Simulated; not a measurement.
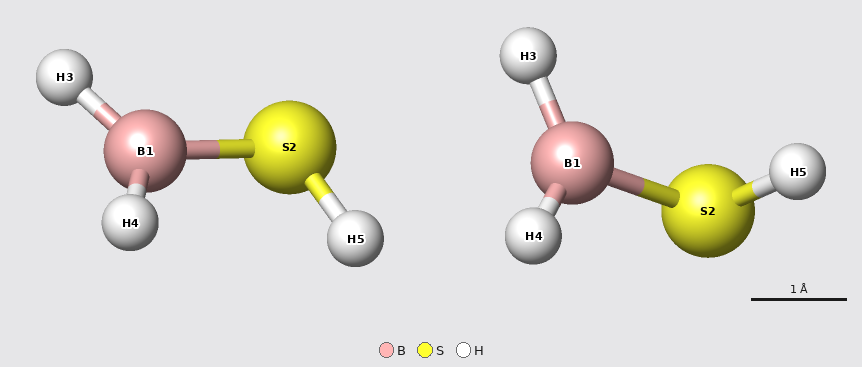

Two geometries of BH3S (coarse preliminary run), drawn at one scale. One is the start of a relaxation, the other its converged end. A ball-and-stick model, seen at a tilt.

Level of theory: RKS PBE-D4/def2-SVP. Set-up: force threshold 0.03 eV/Å; at most 200 steps.

Question: Which one is relaxed?

Answer: The left one is the relaxed one. The start comes from a force field. Over 8 geometry steps the energy falls by 25.1 kcal/mol. Largest force component: 2.3 eV/Å at the start, 0.012 eV/Å at the end. The largest move after the best rigid fit is that of H5, 0.72 Å. Largest moves by element: H 0.72 Å, S 0.71 Å, B 0.14 Å. Near-neighbour distances that change, for instance: B1–S2 1.903 → 1.776 Å, B1–H4 1.147 → 1.211 Å, S2–H5 1.398 → 1.365 Å, B1–H3 1.233 → 1.213 Å. Among the angles between lasting bonds that change: B1–S2–H5 91.1° → 99.2°, S2–B1–H4 119.0° → 121.8°. Among other motions, groups turn about B1–S2 by about 85°.

A run of the calculation behind this (5 atoms in its input) took 3.1 s on 2 threads of AMD EPYC 7R13. Command: `dft run in.yaml --threads 2 --pin off --events-out ev --progress --plain --max-ram 22528MiB --backend cpu`. The host was shared, so the time is rough. The program was a development build.
